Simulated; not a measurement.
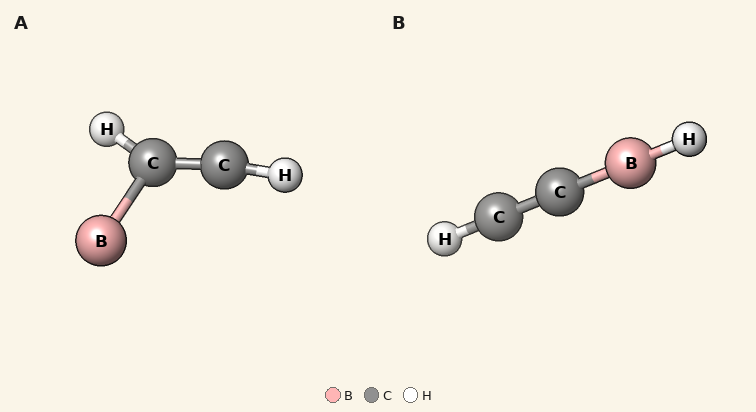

2 stationary structures of one formula. State: charge +1, singlet. Geometries: PBE0-D4/def2-TZVP. Electronic energies: RHF-CCSD(T) (frozen core)/def2-TZVPP, without zero-point energy. No frequency run is at hand to confirm each as a minimum.

**Which is lowest in energy, and by how much?**

B is lowest (C∞v); A lies 60.6 kcal/mol above it (Cs).

Give E(B) − E(A) in kcal/mol at these levels too: r2SCAN-D4/def2-TZVPP; RHF-CCSD(T) (frozen core)/def2-TZVPP; PBE0-D4/def2-TZVPP; B3LYP-D4/def2-TZVPP; PBE-D4/def2-TZVPP; PBE0-D4/def2-TZVP; ωB97M-V/def2-TZVPP.

| level | E(B) − E(A) (kcal/mol) |
| --- | --- |
| r2SCAN-D4/def2-TZVPP | −66.9 |
| RHF-CCSD(T) (frozen core)/def2-TZVPP | −60.6 |
| PBE0-D4/def2-TZVPP | −66.2 |
| B3LYP-D4/def2-TZVPP | −68.4 |
| PBE-D4/def2-TZVPP | −63.8 |
| PBE0-D4/def2-TZVP | −66.3 |
| ωB97M-V/def2-TZVPP | −65.3 |

Timing: 14 timed runs behind this (inputs of 5 atoms) took 0.85 to 10 s of wall time each (median 1.5 s), on 2 threads of Intel Xeon Platinum 8175M. The hosts were shared, and the program was a development build.
